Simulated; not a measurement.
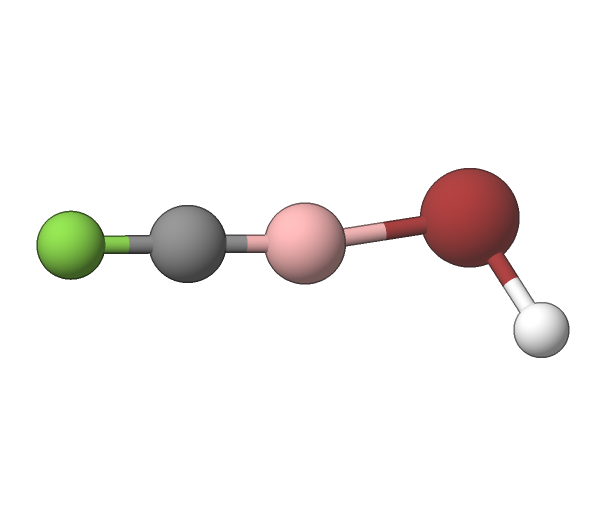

Ball-and-stick drawing of a structure. Colours: fluorine green, carbon grey, boron pink, bromine red, hydrogen white.

The geometry was computed by an optimisation with PBE0-D4/def2-TZVP. No frequency run is at hand to confirm it as a minimum.

Give the formula.

CHBBrF, 5 atoms: 1 carbon, 1 hydrogen, 1 boron, 1 bromine and 1 fluorine.

Count the bonded pairs by element.

1 C–F, 1 C–B, 1 B–Br, 1 Br–H. Sticks follow a distance rule.

More results for the same structure follow; atom numbers are the same in all pictures, views and colours differ.

### Shape

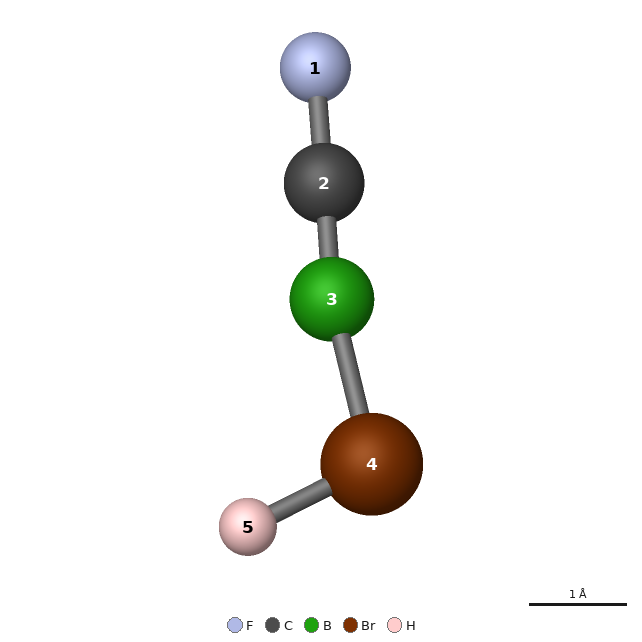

No frequency run is at hand to confirm it as a minimum.

Give the bond lengths.

```tsv
bond	length (Å)
F1–C2	1.285
C2–B3	1.292
B3–Br4	1.871
Br4–H5	1.474
```

### Dipole moment

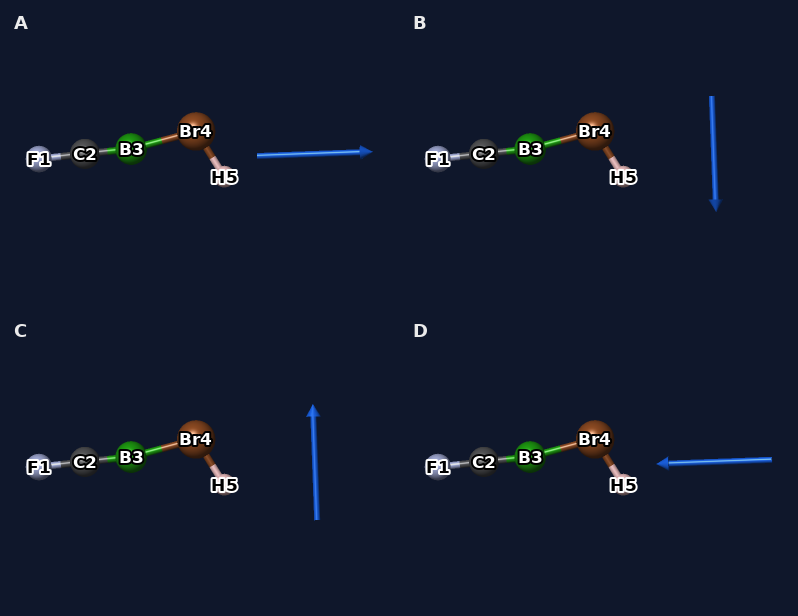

The same molecule four times, each with an arrow. No frequency run is at hand to confirm it as a minimum. Level of theory: RKS PBE0-D4/def2-TZVP.

Which arrow points along the dipole moment, from the negative to the positive end?

A. The dipole moment is 5.44 D; it points from the side of F1 to the side of H5 (the outermost atoms at the two ends).

### Electronic properties

No frequency run is at hand to confirm it as a minimum. Properties computed with RKS PBE0-D4/def2-TZVPP.

Predict the main results.

- HOMO energy (Kohn–Sham orbital): −5.57 eV
- LUMO energy (Kohn–Sham orbital): −2.03 eV
- HOMO–LUMO gap: 3.55 eV

### Charges

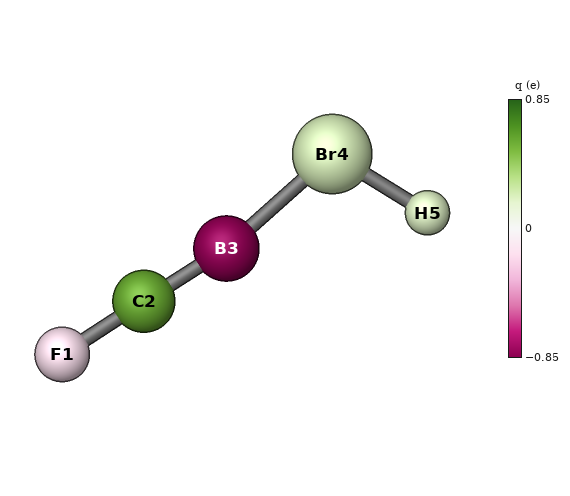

Atoms are coloured by their Mulliken charges. No frequency run is at hand to confirm it as a minimum. Level of theory: RKS PBE0-D4/def2-TZVP.

Give the Mulliken charges atom by atom.

```json
{"atom": "F1", "value (e)": "−0.15"}
{"atom": "C2", "value (e)": "0.57"}
{"atom": "B3", "value (e)": "−0.82"}
{"atom": "Br4", "value (e)": "0.22"}
{"atom": "H5", "value (e)": "0.19"}
```

Mulliken values depend strongly on the basis set and can even reverse the polarity of a bond.

Wall time of the runs with 5 atoms in the input: PBE0-D4/def2-TZVPP, 2.5 s; PBE0-D4/def2-TZVP, 34 s. They ran on 2 threads of Arm Neoverse V1. Launch command: `dft run in.yaml --threads 2 --pin off --events-out ev --progress --plain --max-ram 4352MiB`. This isn't a like-for-like benchmark. The hosts were shared, and the program was a development build.
